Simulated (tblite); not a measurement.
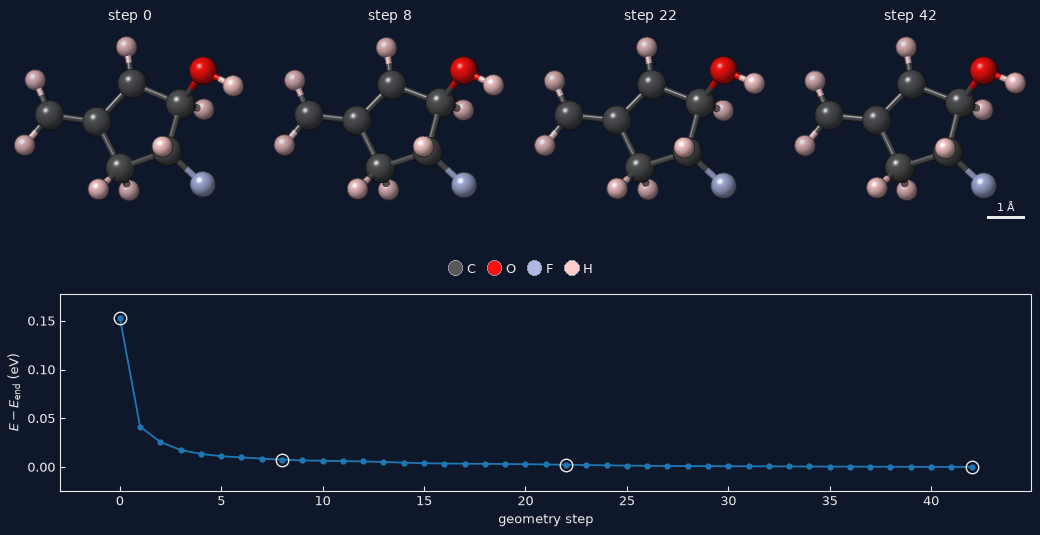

Frames of a relaxation of C6H8FO (multiplicity 2), marked on the history of the run. Style: ball-and-stick. Shown at a tilt.

The calculation used tblite, GFN2-xTB geometry optimisation, gas phase. 

What happens along the run?

An H atom moves most after the best rigid fit: 0.12 Å. Largest moves by element: H 0.12 Å, F 0.07 Å, C 0.06 Å, O 0.02 Å. Among the contacts that change: C–C 1.435 → 1.383 Å, C–O 1.431 → 1.406 Å, C–C 1.523 → 1.546 Å, C–F 1.360 → 1.380 Å. Bond angles that change, for instance: C–C–H 113.0° → 108.0°, C–C–C 108.8° → 112.2°, C–C–O 108.5° → 111.7°. The energy falls by 0.153 eV in 42 geometry steps. From step 0 to 8: the F atom moves most (0.04 Å), energy −0.146 eV. From step 8 to 22: an H atom moves most (0.07 Å), energy −0.005 eV. From step 22 to 42: an H atom moves most (0.06 Å), energy −0.002 eV.

| step | E − E(0), eV |
| --- | --- |
| 0 | 0.0000 |
| 1 | -0.1118 |
| 2 | -0.1277 |
| 3 | -0.1358 |
| 4 | -0.1398 |
| 5 | -0.1422 |
| 6 | -0.1435 |
| 7 | -0.1447 |
| 8 | -0.1458 |
| 9 | -0.1465 |
| 10 | -0.1469 |
| 12 | -0.1476 |
| 13 | -0.1481 |
| 15 | -0.1494 |
| 17 | -0.1499 |
| 18 | -0.1500 |
| 20 | -0.1504 |
| 22 | -0.1510 |
| 23 | -0.1513 |
| 25 | -0.1518 |
| 27 | -0.1522 |
| 29 | -0.1524 |
| 30 | -0.1525 |
| 32 | -0.1526 |
| 34 | -0.1528 |
| 35 | -0.1528 |
| 37 | -0.1530 |
| 39 | -0.1531 |
| 40 | -0.1532 |
| 42 | -0.1532 |

Run time: the GFN2-xTB geometry optimisation behind this (16 atoms in its input) took 0.24 s on one thread of Arm Neoverse V1, with a peak memory of 0.18 GiB. The host was shared with other jobs, which can slow a run.
